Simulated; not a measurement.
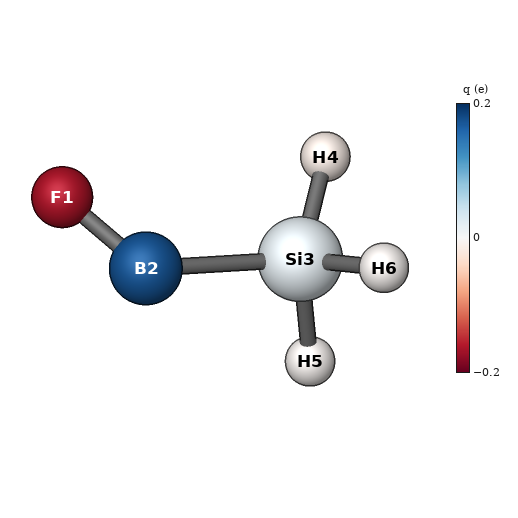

Atoms are coloured by their Mulliken charges. The species is neutral and a spin doublet. Computed geometry: PBE0-D4/def2-TZVP optimisation. No frequency run is at hand to confirm it as a minimum. Properties computed with UKS PBE0-D4/def2-TZVP.

List the Mulliken charges.

```
atom  value (e)
  F1      −0.16
  B2       0.17
 Si3       0.02
  H4      −0.01
  H5      −0.01
  H6      −0.01
```

Mulliken values depend strongly on the basis set and can even reverse the polarity of a bond.

The PBE0-D4/def2-TZVP relaxation behind this (6 atoms in its input) took 19 s of wall time on 2 threads of Arm Neoverse V1. The host was shared, and the program was a development build.
